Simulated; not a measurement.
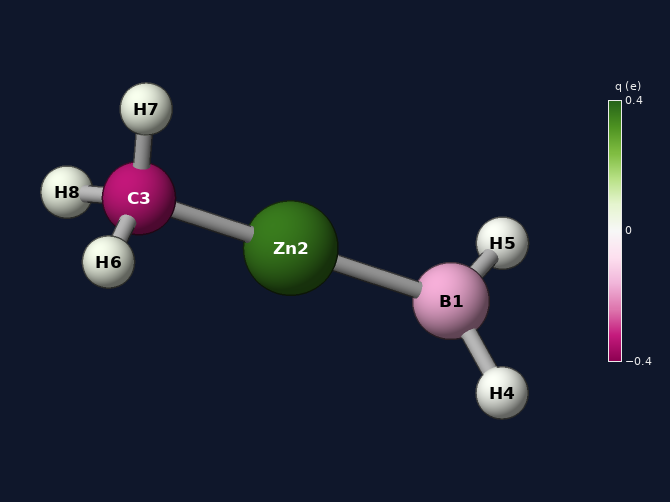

Atoms are coloured by their Mulliken charges. The computed structure is the end point of a PBE-D4/def2-SVP optimisation. No frequency run is at hand to confirm it as a minimum. Properties computed with RKS PBE-D4/def2-SVP.

List the Mulliken charges.

```json
{"atom": "B1", "value (e)": "−0.18"}
{"atom": "Zn2", "value (e)": "0.36"}
{"atom": "C3", "value (e)": "−0.33"}
{"atom": "H4", "value (e)": "0.02"}
{"atom": "H5", "value (e)": "0.02"}
{"atom": "H6", "value (e)": "0.04"}
{"atom": "H7", "value (e)": "0.04"}
{"atom": "H8", "value (e)": "0.04"}
```

Mulliken values depend strongly on the basis set and can even reverse the polarity of a bond.

The run behind this (8 atoms in its input) took 18 s of wall time on 2 threads of Intel Xeon Platinum 8259CL. The host was shared, so the time is rough. The program was a development build.
